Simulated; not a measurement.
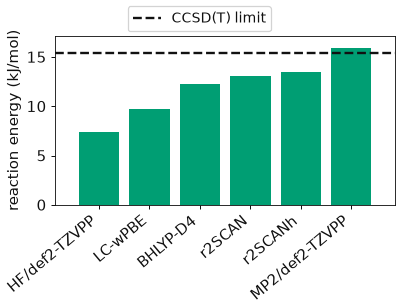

Electronic reaction energy of AlBNH₅S (B[S][AlH][NH2]) + NH₃ (N) → AlN₂H₅ ([NH2][AlH][NH2]) + BH₃S (BS) (SMILES in brackets) at several levels (functionals in def2-TZVPP unless a basis is named), isolated molecules at PBE0-D4 triple-zeta geometries, minima by their frequencies, no zero-point or thermal terms. The line is frozen-core CCSD(T) at the basis limit (MP2 extrapolated from triple and quadruple zeta, plus CCSD(T) less MP2 in a smaller set). No dispersion term is added to LC-wPBE, r2SCAN and r2SCANh. The distance of MP2/def2-TZVPP to the limit includes basis error.

> Which level comes closest to the line (CCSD(T) limit), and which misses most?

Closest MP2/def2-TZVPP (15.9 kJ/mol), against 15.4 kJ/mol; farthest HF/def2-TZVPP (7.3 kJ/mol).

> What do zero-point energy and temperature add?

Zero-point change −5.8 kJ/mol; at 298.15 K and 1 bar the CCSD(T) limit plus thermal terms gives an enthalpy of reaction of 7.4 and a free energy of 6.4 kJ/mol (harmonic PBE0-D4 modes, ideal gas).

Note: one conformer of each flexible molecule.
